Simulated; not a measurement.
# ZnF₂, ZnCl₂ and ZnBr₂ side by side

ZnF₂, ZnCl₂ and ZnBr₂ in single layers of one structure, each from a PBE calculation by the program. They differ in one element alone, F, Cl and Br, which stand in one column of the periodic table. Each panel has its zero at its own valence-band top.

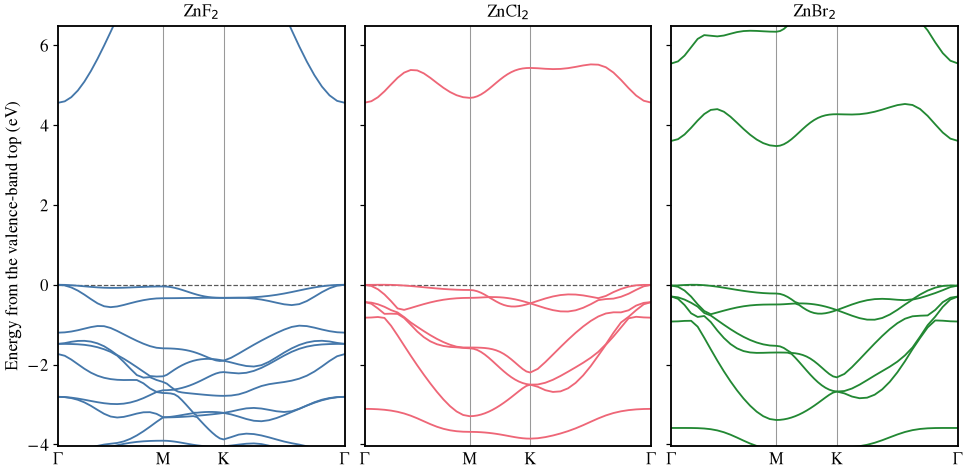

| compound | a (Å) | gap on the path (eV) | kind | valence top | conduction bottom |
| --- | --- | --- | --- | --- | --- |
| ZnF₂ | 3.16 | 4.56 | direct | Γ | Γ |
| ZnCl₂ | 3.56 | 4.56 | nearly direct | between Γ and M (about 19 % of the way from Γ) | Γ |
| ZnBr₂ | 3.74 | 3.47 | indirect | between Γ and M (about 19 % of the way from Γ) | M |

The gap doesn't follow the column: ZnF₂ has 4.56 eV, ZnCl₂ has 4.56 eV and ZnBr₂ has 3.47 eV. ZnF₂ is direct, ZnCl₂ is nearly direct and ZnBr₂ is indirect. Spin–orbit coupling is left out, which matters most for the heaviest of them.

What the underlying runs cost (SCF, bands and DOS, PBE-D3(BJ), 3 atoms, cutoff 420 eV), on shared hosts:

| formula | k-mesh | hardware | wall time |
| --- | --- | --- | --- |
| ZnF2 | 24×24×1 | 2 threads of Intel Xeon at 2.70GHz | 15 s |
| ZnCl2 | 18×18×1 | 2 threads of Arm Neoverse V1 | 14 s |
| ZnBr2 | 18×18×1 | 2 threads of AMD EPYC 9R45 (Zen 5) | 5 s |
